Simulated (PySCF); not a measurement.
# Frequency calculation of CuOCl

CuOCl, computed with UKS-based PBE0, Cu def2-TZVP, O def2-TZVP, Cl def2-TZVP; non-relativistic Hamiltonian; density fitting (PySCF 2.14.0).

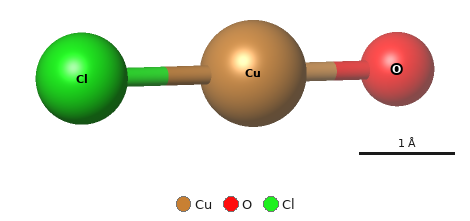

*The structure as given in the input (ball-and-stick view, seen at a tilt). Sticks mark near contacts.*

Bond lengths as drawn: Cl–Cu 2.05 Å and Cu–O 1.73 Å.

**Results in brief**

| quantity | value |
| --- | --- |
| outcome | converged |
| total energy | −2175.458787 hartree |
| ⟨S²⟩ | 1.008 |
| HOMO | −9.01 eV |
| LUMO | −5.81 eV |
| zero-point energy | 0.002965 hartree |
| dipole moment | 0.46 D |
| wavenumbers, lowest and highest | 81 and 664 cm⁻¹ |
| hardware | 2 threads of Arm Neoverse V1, 24 GiB of memory available, shared host |
| wall time | 72 s (CPU time 2.1 min) |
| peak memory | 1.2 GiB |

**Remarks**

Checks after the run noted: the SCF density has lower symmetry than the nuclear frame; spin contamination. ⟨S²⟩ is 1.01 against 0.00 for a pure state: the solution is spin-contaminated.

**Input file**
```python
from pyscf import gto, scf, dft
mol = gto.M(atom='''
Cu    -0.013806     0.007009    -0.387840
O     -0.075182     0.038172    -2.112092
Cl     0.059233    -0.030074     1.664033''',
    basis={'Cu': 'def2-TZVP', 'O': 'def2-TZVP', 'Cl': 'def2-TZVP'},
    charge=0, spin=0)
mf = dft.UKS(mol, xc='PBE0')
mf.grids.atom_grid = (75, 302)
aux = {'Cu': 'def2-universal-JKFIT', 'O': 'def2-universal-JKFIT', 'Cl': 'def2-universal-JKFIT'}
mf = mf.density_fit(auxbasis=aux)
mf.conv_tol = 1e-09
mf.diis_space = 10
mf.max_cycle = 60
mf.verbose = 4
mf.kernel()
```

The script is an equivalent of the set-up of the self-consistent field. The run itself was carried out by a driver, which started from the orbitals of the step before it where there was one and computed the further properties.

Command:
```bash
OMP_NUM_THREADS=2 python axn.py task.json out
```

**Output**
```
init E= -2175.45878660842
  alpha nocc = 27  HOMO = -0.337016031888444  LUMO = -0.213623022699743
  beta  nocc = 27  HOMO = -0.331013232203791  LUMO = -0.213623022699743
  HOMO = -0.331013232204  LUMO = -0.2136230227  gap/eV = 3.19435
cycle= 1 E= -2175.45878660836  delta_E= 5.64e-11  |g|= 2.09e-05  |ddm|= 1.19e-05
  alpha nocc = 27  HOMO = -0.337018003961602  LUMO = -0.21362674106382
  beta  nocc = 27  HOMO = -0.331015936390143  LUMO = -0.21362674106382
  HOMO = -0.33101593639  LUMO = -0.213626741064  gap/eV = 3.19432
cycle= 2 E= -2175.45878660693  delta_E= 1.43e-09  |g|= 8.83e-05  |ddm|= 3.64e-05
  alpha nocc = 27  HOMO = -0.33701664075743  LUMO = -0.213623671749559
  beta  nocc = 27  HOMO = -0.331013962414562  LUMO = -0.213623671749559
  HOMO = -0.331013962415  LUMO = -0.21362367175  gap/eV = 3.19435
cycle= 3 E= -2175.45878660851  delta_E= -1.58e-09  |g|= 2.71e-06  |ddm|= 2.87e-05
  alpha nocc = 27  HOMO = -0.337016497277519  LUMO = -0.213623744152422
  beta  nocc = 27  HOMO = -0.331013832111363  LUMO = -0.213623744152422
  HOMO = -0.331013832111  LUMO = -0.213623744152  gap/eV = 3.19435
cycle= 4 E= -2175.45878660852  delta_E= -1.09e-11  |g|= 2.54e-06  |ddm|= 3.04e-06
  alpha nocc = 27  HOMO = -0.337016522907574  LUMO = -0.213623711072685
  beta  nocc = 27  HOMO = -0.331013860019131  LUMO = -0.213623711072685
  HOMO = -0.331013860019  LUMO = -0.213623711073  gap/eV = 3.19435
Extra cycle  E= -2175.45878660856  delta_E= -3.5e-11  |g|= 2.69e-06  |ddm|= 8.21e-06
converged SCF energy = -2175.45878660856  <S^2> = 1.0079908  2S+1 = 2.2432038
```

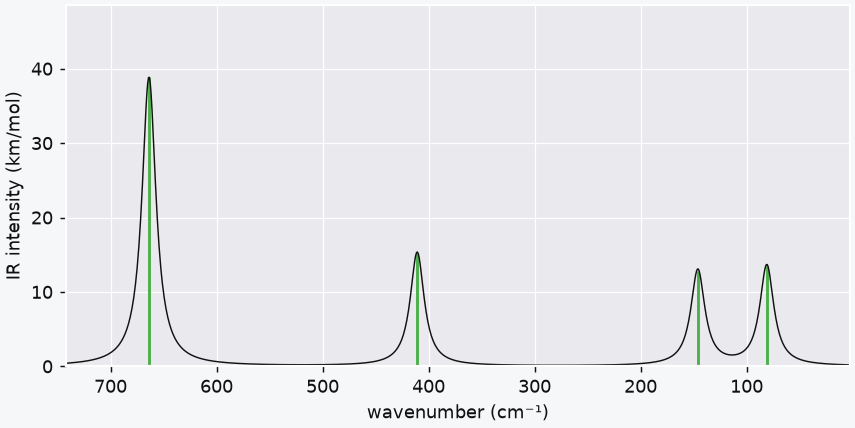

*Harmonic infrared spectrum, unscaled: sticks (degenerate modes added up, dark ones marked on the axis) with a Lorentzian envelope of 16 cm⁻¹ full width, scaled to the tallest stick.*

4 modes from 81 to 664 cm⁻¹, none imaginary. The strongest line is at 664 cm⁻¹ (39 km/mol). All modes, in cm⁻¹ (km/mol): 81 (13.5), 146 (12.9), 411 (15.3), 664 (39). The two bends of a linear molecule should be equal; they aren't, because the electronic state found breaks the axial symmetry.

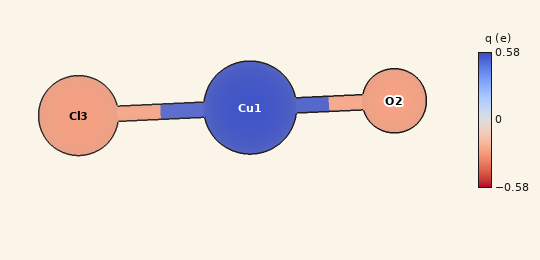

*Mulliken charges, as the colour of each atom (ball-and-stick view, seen at a tilt; atoms are numbered from 1 in the order of the input).*

By element: Cu +0.56, O −0.27 and Cl −0.29 e.
